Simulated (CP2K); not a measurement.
**CH2Se (methaneselone): revPBE-D3(BJ)/TZV2P-MOLOPT-PBE-GTH (core potential)**

Aim: the vertical singlet–triplet gap of CH2Se (methaneselone) at revPBE-D3(BJ)/TZV2P-MOLOPT-PBE-GTH (core potential), from 2 runs. 

Program for the calculation: CP2K 2026.2.

1 further run of the same task is left out (set aside as unsound or not needed).

**1. The structure to begin with**

The species is CH2Se (4 atoms), meant as a singlet with charge 0. SMILES: `C=[Se]`. Geometry: relaxed at PBE0-D4/def2-TZVP.

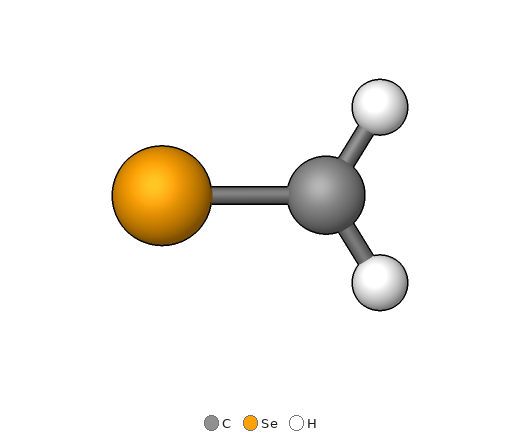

Viewed from a chosen angle; carbon grey, selenium orange, hydrogen white.

**2. The energy at revPBE-D3(BJ)/TZV2P-MOLOPT-PBE-GTH (core potential)**

Contents of qs.inp:

```
&GLOBAL
 PROJECT_NAME qs
 RUN_TYPE ENERGY
 PRINT_LEVEL MEDIUM
&END

&FORCE_EVAL
 METHOD QUICKSTEP
 &DFT
  BASIS_SET_FILE_NAME BASIS_MOLOPT_UZH
  POTENTIAL_FILE_NAME POTENTIAL_UZH
  &QS
   METHOD GPW
   EPS_DEFAULT 1.0E-10
  &END
  &MGRID
   CUTOFF 400
   REL_CUTOFF 50
   NGRIDS 4
  &END
  &POISSON
   PERIODIC NONE
   POISSON_SOLVER MULTIPOLE
  &END
  &SCF
   SCF_GUESS ATOMIC
   EPS_SCF 1.0E-06
   MAX_SCF 30
   &OT
    MINIMIZER DIIS
    PRECONDITIONER FULL_ALL
   &END
   &OUTER_SCF
    EPS_SCF 1.0E-06
    MAX_SCF 8
   &END
  &END
  &XC
   &XC_FUNCTIONAL
    &PBE
     PARAMETRIZATION REVPBE
    &END
   &END
   &VDW_POTENTIAL
    POTENTIAL_TYPE PAIR_POTENTIAL
    &PAIR_POTENTIAL
     TYPE DFTD3(BJ)
     PARAMETER_FILE_NAME dftd3.dat
     REFERENCE_FUNCTIONAL revPBE
     R_CUTOFF 15
    &END
   &END
  &END
  &PRINT
   &MOMENTS
    PERIODIC F
    REFERENCE COM
    MAX_MOMENT 1
   &END
   &MO_CUBES
    NLUMO 3
    NHOMO -1
    WRITE_CUBE F
   &END
   &HIRSHFELD OFF
   &END
  &END
 &END
 &SUBSYS
  &CELL
   ABC 9.1 8.8 8.3
   PERIODIC NONE
  &END
  &COORD
   C      4.062575     4.505545     4.020935
   Se     5.576125     4.826355     4.818295
   H      3.605485     3.519245     4.035545
   H      3.523875     5.280755     3.481705
  &END
  &KIND C
   BASIS_SET TZV2P-MOLOPT-PBE-GTH-q4
   POTENTIAL GTH-PBE-q4
  &END
  &KIND Se
   BASIS_SET TZV2P-MOLOPT-PBE-GTH-q6
   POTENTIAL GTH-PBE-q6
  &END
  &KIND H
   BASIS_SET TZV2P-MOLOPT-PBE-GTH-q1
   POTENTIAL GTH-PBE-q1
  &END
 &END
&END
```

Command:

```console
OMP_NUM_THREADS=1 cp2k.psmp -i qs.inp -o qs.out
```

What it wrote:

```text
CP2K| version string:                                       CP2K version 2026.2
[...]
 GLOBAL| Method name                                                        CP2K
[...]
 GLOBAL| Run type                                                         ENERGY
[...]
 DFT| Spin restricted Kohn-Sham (RKS) calculation                            RKS
 DFT| Multiplicity                                                             1
[...]
 DFT| Charge                                                                   0
[...]
 FUNCTIONAL| PBE:
[...]
 QS| Method:                                                                 GPW
[...]
 QS| Density cutoff [a.u.]:                                                200.0
[...]
 QS| Relative density cutoff [a.u.]:                                        25.0
[...]
                             - Atoms:                                          4
[...]
                             - Spherical basis functions:                     86
[...]
 Number of electrons:                                                         12
[...]
     1 OT DIIS     0.15E+00    0.7     0.14074816       -15.5915353857 -1.56E+01
[...]
    16 OT DIIS     0.15E+00    0.7     0.00000056       -16.2721821841 -6.80E-11
  *** SCF run converged in    16 steps ***
[...]
  Overlap energy of the core charge distribution:               0.00000126864473
  Self energy of the core charge distribution:                -36.03973498498337
  Core Hamiltonian energy:                                      9.52719561740951
  Hartree energy:                                              14.71782811612919
  Exchange-correlation energy:                                 -4.47225426410219
  Dispersion energy:                                           -0.00521793717884
  Total energy:                                               -16.27218218408096
[...]
                     Mulliken Population Analysis
 #  Atom  Element  Kind  Atomic population                           Net charge
       1     C        1          3.919877                              0.080123
       2     Se       2          6.193771                             -0.193771
       3     H        3          0.942973                              0.057027
       4     H        3          0.943379                              0.056621
 # Total charge                             12.000000                  0.000000
[...]
  Dipole moment [Debye]
    X= -0.1269200E+01 Y= -0.2745448E+00 Z= -0.6717849E+00  Total=      1.4620327
[...]
 WARNING : did not converge in ot_eigensolver
 number of iterations          299  exceeded maximum
 current gradient / target gradient   1.7330273121682894E-004  /    1.0000000000000001E-005
[...]
 HOMO - LUMO gap [eV] :    1.599805
 ENERGY| Total FORCE_EVAL ( QS ) energy [hartree]            -16.272182184080958
[...]
```

It took 14 s on 1 thread of Arm Neoverse V2, shared host; peak memory 0.59 GiB.

**3. The triplet**

Contents of run.inp:

```
&global
    project_name run
    run_type ENERGY
    print_level MEDIUM
&end global

&force_eval
    method QS
    &dft
        basis_set_file_name BASIS_MOLOPT_UZH
        potential_file_name POTENTIAL_UZH
        multiplicity 3
        uks T
        &qs
            method GPW
            eps_default 1.0E-10
        &end qs
        &mgrid
            cutoff 400
            rel_cutoff 50
            ngrids 4
        &end mgrid
        &poisson
            periodic NONE
            poisson_solver MULTIPOLE
        &end poisson
        &scf
            scf_guess ATOMIC
            eps_scf 1.0E-06
            max_scf 30
            &ot
                minimizer CG
                preconditioner FULL_ALL
            &end ot
            &outer_scf
                eps_scf 1.0E-06
                max_scf 10
            &end outer_scf
        &end scf
        &xc
            &xc_functional
                &pbe
                    parametrization REVPBE
                &end pbe
            &end xc_functional
            &vdw_potential
                potential_type PAIR_POTENTIAL
                &pair_potential
                    type DFTD3(BJ)
                    parameter_file_name dftd3.dat
                    reference_functional revPBE
                    r_cutoff 15
                &end pair_potential
            &end vdw_potential
        &end xc
        &print
            &moments
                periodic F
                reference COM
                max_moment 1
            &end moments
            &mo_cubes
                nlumo 5
                nhomo -1
                write_cube F
            &end mo_cubes
            &hirshfeld OFF
            &end hirshfeld
        &end print
    &end dft
    &subsys
        &cell
            abc 9.1 8.8 8.3
            periodic NONE
        &end cell
        &coord
            C      4.062575     4.505545     4.020935
            Se     5.576125     4.826355     4.818295
            H      3.605485     3.519245     4.035545
            H      3.523875     5.280755     3.481705
        &end coord
        &kind C
            basis_set TZV2P-MOLOPT-PBE-GTH-q4
            potential GTH-PBE-q4
        &end kind
        &kind Se
            basis_set TZV2P-MOLOPT-PBE-GTH-q6
            potential GTH-PBE-q6
        &end kind
        &kind H
            basis_set TZV2P-MOLOPT-PBE-GTH-q1
            potential GTH-PBE-q1
        &end kind
    &end subsys
&end force_eval
```

Command:

```console
OMP_NUM_THREADS=1 cp2k.psmp -i run.inp -o run.out
```

What it wrote (excerpt; [...] marks lines left out):

```text
CP2K| version string:                                       CP2K version 2026.2
[...]
 GLOBAL| Method name                                                        CP2K
[...]
 GLOBAL| Run type                                                         ENERGY
[...]
 DFT| Spin unrestricted (spin-polarized) Kohn-Sham calculation               UKS
 DFT| Multiplicity                                                             3
[...]
 DFT| Charge                                                                   0
[...]
 FUNCTIONAL| PBE:
[...]
 QS| Method:                                                                 GPW
[...]
 QS| Density cutoff [a.u.]:                                                200.0
[...]
 QS| Relative density cutoff [a.u.]:                                        25.0
[...]
                             - Atoms:                                          4
[...]
                             - Spherical basis functions:                     86
[...]
 Number of electrons:                                                          7
[...]
     1 OT CG       0.15E+00    1.1     0.07306457       -15.5544708139 -1.56E+01
[...]
    28 OT CG       0.30E+00    1.2     0.00000079       -16.2210970326 -1.95E-10
  *** SCF run converged in    28 steps ***
[...]
  Overlap energy of the core charge distribution:               0.00000126864473
  Self energy of the core charge distribution:                -36.03973498498337
  Core Hamiltonian energy:                                      9.64812474959039
  Hartree energy:                                              14.68273814596384
  Exchange-correlation energy:                                 -4.50700827459645
  Dispersion energy:                                           -0.00521793717884
  Total energy:                                               -16.22109703255969
[...]
                     Mulliken Population Analysis
 #  Atom  Element  Kind  Atomic population (alpha,beta) Net charge  Spin moment
       1     C        1         2.371670     1.653738    -0.025407     0.717932
       2     Se       2         3.638249     2.412362    -0.050611     1.225887
       3     H        3         0.495190     0.467073     0.037737     0.028117
[...]
  Dipole moment [Debye]
    X= -0.3284577E+00 Y= -0.6938422E-01 Z= -0.1736571E+00  Total=      0.3779622
[...]
 HOMO - LUMO gap [eV] :    1.682490
 ENERGY| Total FORCE_EVAL ( QS ) energy [hartree]            -16.221097032559690
[...]
```

Run time: 57 s. Hardware: 1 thread of Arm Neoverse V2, shared host; peak memory 0.74 GiB.

**4. Summary of results**

At revPBE-D3(BJ)/TZV2P-MOLOPT-PBE-GTH (core potential):

| quantity | value |
| --- | --- |
| singlet: total energy | -16.27218 Eh |
| singlet: dipole moment | 1.46 D |
| singlet: HOMO energy | -5.15 eV |
| singlet: LUMO energy | -3.55 eV |
| singlet: HOMO–LUMO gap | 1.60 eV |
| singlet: dispersion energy | -13.70 kJ/mol |
| triplet: total energy | -16.22110 Eh |
| triplet: dipole moment | 0.38 D |
| triplet: HOMO energy (highest over α and β) | -3.81 eV |
| triplet: dispersion energy | -13.70 kJ/mol |
| triplet: ⟨S²⟩ | 2.006 |
| vertical energy of the triplet above the singlet | 1.390 eV |

In words: At this shape the triplet lies 1.39 eV (134 kJ/mol) above the singlet.
